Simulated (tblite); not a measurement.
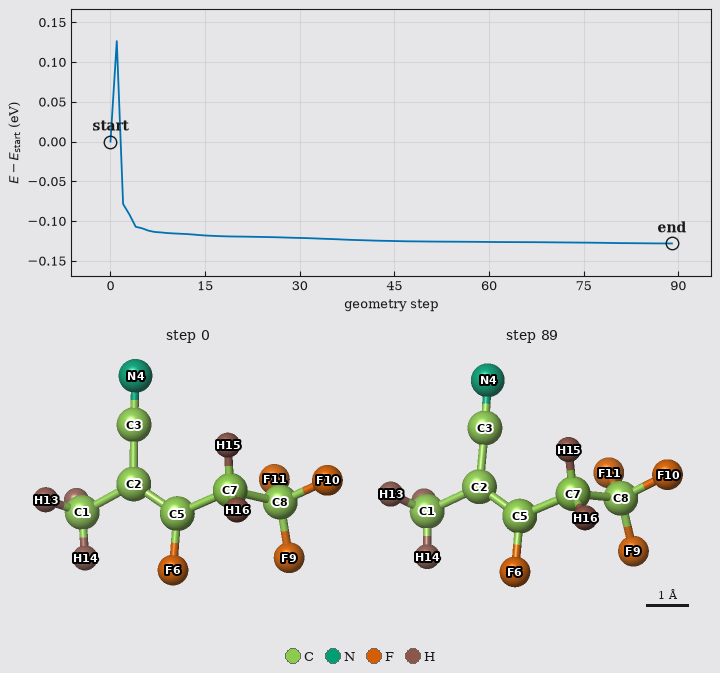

First and last geometry of a relaxation of C$_{6}$H$_{5}$F$_{4}$N, with the history of the run. Style: ball-and-stick. Shown at a tilt.

Level of theory: tblite, GFN2-xTB geometry optimisation, gas phase. 

Read the history and describe the run.

It converged. Over 89 geometry steps the energy falls by 0.128 eV. The largest moves after the best rigid fit, 0.28 Å, are those of N and F atoms. By element the largest moves are F 0.28 Å, N 0.28 Å, H 0.22 Å, C 0.20 Å. Among the contacts that change: C–N 1.169 → 1.146 Å, C–C 1.520 → 1.498 Å, C–F 1.360 → 1.339 Å, C–C 1.517 → 1.527 Å. Bond angles that change, for instance: H–C–H 106.8° → 110.1°, C–C–C 122.1° → 119.0°, C–C–C 121.5° → 124.6°. Cost: 0.69 s on 1 thread of Intel(R) Xeon(R) Platinum 8375C CPU @ 2.90GHz (shared host).

| step | E − E(0), eV |
| --- | --- |
| 0 | 0.0000 |
| 1 | 0.1264 |
| 2 | -0.0785 |
| 3 | -0.0916 |
| 4 | -0.1071 |
| 5 | -0.1090 |
| 6 | -0.1120 |
| 7 | -0.1136 |
| 8 | -0.1142 |
| 9 | -0.1150 |
| 10 | -0.1155 |
| 14 | -0.1175 |
| 18 | -0.1191 |
| 22 | -0.1196 |
| 27 | -0.1205 |
| 31 | -0.1214 |
| 35 | -0.1226 |
| 39 | -0.1238 |
| 43 | -0.1247 |
| 47 | -0.1254 |
| 52 | -0.1258 |
| 56 | -0.1260 |
| 60 | -0.1262 |
| 64 | -0.1264 |
| 68 | -0.1266 |
| 72 | -0.1269 |
| 77 | -0.1272 |
| 81 | -0.1277 |
| 85 | -0.1279 |
| 89 | -0.1281 |
